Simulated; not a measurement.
## Geometry relaxation, with input and output: CH3In

The run: geometry relaxation of CH3In. Method and program: wB97X-V/def2-SVP, RKS, core potentials def2-SVP.

Figures and captions count atoms from 1; the log counts them from 0 in places.

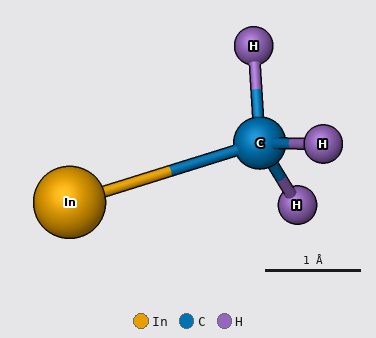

Figure 1. The starting structure (ball-and-stick view, seen at a tilt). Sticks mark near contacts. Bond lengths as drawn: C–H 1.09 Å and C–In 2.20 Å.

Results in brief:

| quantity | value |
| --- | --- |
| outcome | converged |
| total energy | −229.961834 hartree |
| basis functions | 55 |
| largest force | 0.002 eV/Å |
| SCF solution under orbital rotations | stable |
| dipole moment | 0.07 D |
| hardware | 1 thread of AMD EPYC (Zen 4), 64 GiB of memory available, shared host |
| wall time | 16 s |
| peak memory | 0.17 GiB |

Input:
```yaml
crystal:
  periodic: [false, false, false]
  atoms:
    - {symbol: In, position_ang: [0.277560, 0.050300, -1.113490]}
    - {symbol: C, position_ang: [-0.450470, -1.814830, -0.206650]}
    - {symbol: H, position_ang: [-1.445190, -1.633350, 0.208840]}
    - {symbol: H, position_ang: [-0.500920, -2.628420, -0.928380]}
    - {symbol: H, position_ang: [0.223960, -2.091000, 0.608130]}
basis:
  gaussian: {orbitals: def2-SVP}
hamiltonian: {xc: {name: wB97X-V}}
relax: {}
```

Run as:
```bash
dft run in.yaml --threads 1 --pin off --max-ram 3480MiB --events-out events.jsonl --progress --plain --runs-dir runs
```

What the program printed:
```
The last accepted step is kept in runs//last_step.txt (removed where the run ends without a failure and the disk answers)
Functional definition: wB97X-V
  name "wB97X-V"
  parameter omega = 0.3/bohr
  parameter cx = 0.167
  parameter cx1 = 0.603
  parameter cx2 = 1.194
  parameter css0 = 0.556
  parameter css1 = -0.257
  parameter cos0 = 1.219
  parameter cos1 = -1.850
  parameter b = 6.0
  parameter c = 0.01
  exchange = spin_sum(e_x_unif_sr(omega)*poly(b97_u_x, 1 - cx, cx1, cx2)) + cx*exact_x_sr(omega) + exact_x_lr(omega)
  correlation = spin_sum(e_c_pw_same_spin*poly(b97_u_same, css0, css1))
      + integral(e_c_pw_opposite_spin*poly(b97_u_opposite, cos0, cos1)) + vv10(b, c)
697 factors; integrals over basis functions are off by at most 3.2e-4 eV
209 factors; integrals over basis functions are off by at most 2.8e-6 eV
mean field evaluation 1: about -6253.7508 eV, gradient 3.7e1 eV
mean field evaluation 2: about -6254.9146 eV, gradient 3.1e1 eV
mean field evaluation 4: about -6257.5482 eV, gradient 3.0e-1 eV
mean field evaluation 8: about -6257.5485 eV, gradient 3.8e-3 eV
mean field -6257.54846520 eV, -229.9606645775 hartree, gradient 3.6e-5 eV, S^2 0.000000; 0 other end points of the search recorded, 0 dependent functions left out
the calculation of the forces begins
reference -6257.54846366 eV, -229.9606645207 hartree; 15, 15 occupied and 40, 40 virtual orbitals, 697 factors
relax step   1: F+E_penalty+E_count = -6257.54846520 eV  Δ(F+E_penalty+E_count) = +0.000e0 eV  max|allowed force component| = 4.765e-1 eV/Å  Δτ_max = 0.0000 Å  (24 SCF iters, accepted)
these checks for a lower state are left out or cut short: starts, cluster_reference, orbital_swaps, neighbouring_geometries, increment
697 factors; integrals over basis functions are off by at most 3.3e-4 eV
209 factors; integrals over basis functions are off by at most 2.8e-6 eV
mean field evaluation 16: about -6257.5630 eV, gradient 5.4e0 eV
mean field -6257.57849225 eV, -229.9617680512 hartree, gradient 1.2e-5 eV, S^2 0.000000; 0 other end points of the search recorded, 0 dependent functions left out
the calculation of the forces begins
reference -6257.57849069 eV, -229.9617679937 hartree; 15, 15 occupied and 40, 40 virtual orbitals, 697 factors
relax step   2: F+E_penalty+E_count = -6257.57849225 eV  Δ(F+E_penalty+E_count) = -3.003e-2 eV  max|allowed force component| = 2.889e-1 eV/Å  Δτ_max = 0.0695 Å  (30 SCF iters, accepted)
these checks for a lower state are left out or cut short: starts, cluster_reference, orbital_swaps, neighbouring_geometries, increment
697 factors; integrals over basis functions are off by at most 3.3e-4 eV
209 factors; integrals over basis functions are off by at most 2.8e-6 eV
mean field -6257.58023372 eV, -229.9618320489 hartree, gradient 7.0e-5 eV, S^2 0.000000; 0 other end points of the search recorded, 0 dependent functions left out
the calculation of the forces begins
reference -6257.58023216 eV, -229.9618319916 hartree; 15, 15 occupied and 40, 40 virtual orbitals, 697 factors
relax step   3: F+E_penalty+E_count = -6257.58023372 eV  Δ(F+E_penalty+E_count) = -1.741e-3 eV  max|allowed force component| = 3.658e-2 eV/Å  Δτ_max = 0.0076 Å  (26 SCF iters, accepted)
these checks for a lower state are left out or cut short: starts, cluster_reference, orbital_swaps, neighbouring_geometries, increment
697 factors; integrals over basis functions are off by at most 3.3e-4 eV
209 factors; integrals over basis functions are off by at most 2.8e-6 eV
mean field -6257.58028003 eV, -229.9618337510 hartree, gradient 5.3e-5 eV, S^2 0.000000; 0 other end points of the search recorded, 0 dependent functions left out
the calculation of the forces begins
reference -6257.58027847 eV, -229.9618336937 hartree; 15, 15 occupied and 40, 40 virtual orbitals, 697 factors
relax step   4: F+E_penalty+E_count = -6257.58028003 eV  Δ(F+E_penalty+E_count) = -4.632e-5 eV  max|allowed force component| = 1.691e-3 eV/Å  Δτ_max = 0.0017 Å  (21 SCF iters, accepted)
697 factors; integrals over basis functions are off by at most 3.3e-4 eV
209 factors; integrals over basis functions are off by at most 2.8e-6 eV
mean field evaluation 32: about -6257.5810 eV, gradient 2.8e-2 eV
```

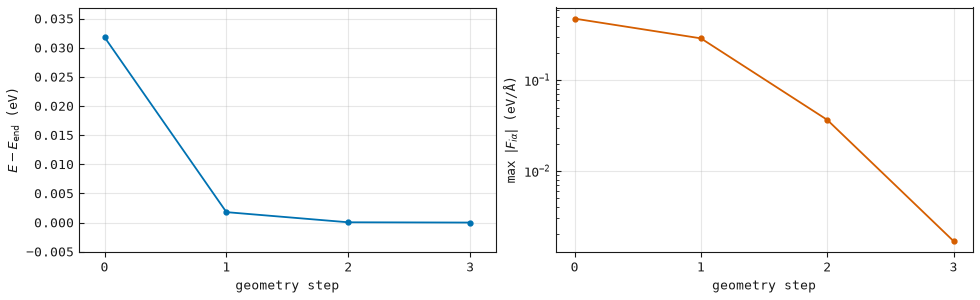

Figure 2. Progress of the relaxation, step by step (the first geometry is step 0 here and step 1 in the log).

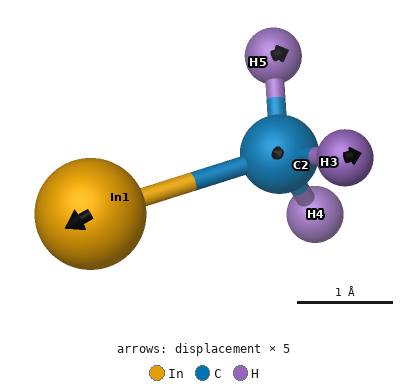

Figure 3. The starting structure with the displacements as black arrows, magnified 5 times (ball-and-stick view, seen at a tilt). The two geometries are laid on each other by the best rigid fit. After 3 geometry steps the energy has fallen by 0.032 eV. The largest force component goes from 0.48 to 0.0017 eV/Å. In1 moves most after the best rigid fit: 0.063 Å. Largest moves by element: In 0.063 Å, H 0.038 Å, C 0.021 Å. Among the contacts that change: In1–C2 2.198 → 2.243 Å, C2–H3 1.093 → 1.106 Å. Among the angles that change: In1–C2–H3 108.5° → 111.6°, H3–C2–H4 109.5° → 107.2°. (Atoms are counted from 1 in the order of the input.)

```
mean field -6257.58028003 eV, -229.9618337510 hartree, gradient 5.3e-5 eV, S^2 0.000000; 1 other end points of the search recorded, 0 dependent functions left out
the calculation of the forces begins
reference -6257.58027847 eV, -229.9618336937 hartree; 15, 15 occupied and 40, 40 virtual orbitals, 697 factors
Total energy: -6257.58027847 eV, -229.9618336937 hartree
Atom 0 at     0.299111     0.093079    -1.154338 Å, force    -0.000054    -0.000200    -0.000001 eV/Å
Atom 1 at    -0.446805    -1.795128    -0.199604 Å, force    -0.000520    -0.000405     0.001691 eV/Å
Atom 2 at    -1.460199    -1.664888     0.224683 Å, force     0.000405     0.000014    -0.000995 eV/Å
Atom 3 at    -0.500704    -2.626691    -0.927282 Å, force     0.000052     0.000501     0.000370 eV/Å
Atom 4 at     0.213537    -2.123672     0.624991 Å, force     0.000118     0.000090    -0.001065 eV/Å
Dipole moment:    -0.004893    -0.012384     0.006265 e Å
```

Trajectory as extended XYZ (Å, eV, eV/Å), 4 frames, from step=1 to step=4:
```
5
Properties=species:S:1:pos:R:3:forces:R:3 step=1 energy=-6257.54846
In    0.2776    0.0503   -1.1135    0.1764   0.4306  -0.2436
C    -0.4505   -1.8148   -0.2067    0.1151   0.4045  -0.0202
H    -1.4452   -1.6334    0.2088   -0.3988  -0.1006   0.1934
H    -0.5009   -2.6284   -0.9284   -0.0682  -0.4765  -0.2606
H     0.2240   -2.0910    0.6081    0.1756  -0.2580   0.3310
5
Properties=species:S:1:pos:R:3:forces:R:3 step=2 energy=-6257.57849
In    0.3014    0.1001   -1.1558   -0.0375  -0.0969   0.0456
C    -0.4483   -1.8017   -0.2007    0.0798   0.2889  -0.0046
H    -1.4568   -1.6652    0.2254   -0.1007   0.0036   0.0180
H    -0.5017   -2.6282   -0.9247   -0.0132  -0.1518  -0.1183
H     0.2104   -2.1222    0.6242    0.0716  -0.0438   0.0594
5
Properties=species:S:1:pos:R:3:forces:R:3 step=3 energy=-6257.58023
In    0.2990    0.0930   -1.1540   -0.0032  -0.0084   0.0037
C    -0.4472   -1.7968   -0.1997    0.0086   0.0366   0.0055
H    -1.4602   -1.6638    0.2251    0.0023  -0.0099  -0.0066
H    -0.5005   -2.6270   -0.9284   -0.0040  -0.0101   0.0053
H     0.2139   -2.1227    0.6255   -0.0038  -0.0082  -0.0080
5
Properties=species:S:1:pos:R:3:forces:R:3 step=4 energy=-6257.58028
In    0.2991    0.0931   -1.1543   -0.0001  -0.0002   0.0000
C    -0.4468   -1.7951   -0.1996   -0.0005  -0.0004   0.0017
H    -1.4602   -1.6649    0.2247    0.0004   0.0000  -0.0010
H    -0.5007   -2.6267   -0.9273    0.0001   0.0005   0.0004
H     0.2135   -2.1237    0.6250    0.0001   0.0001  -0.0011
```

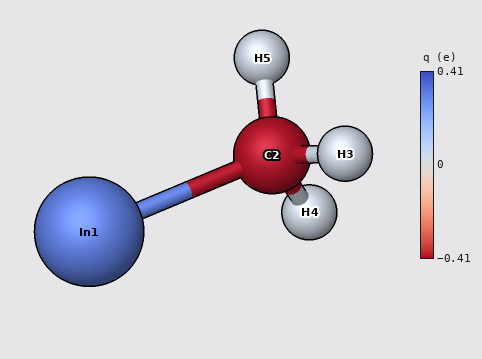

Figure 4. Mulliken charges, as the colour of each atom (ball-and-stick view, seen at a tilt; atoms are numbered from 1 in the order of the input). By element: In +0.30, C −0.39 and H +0.03 e.
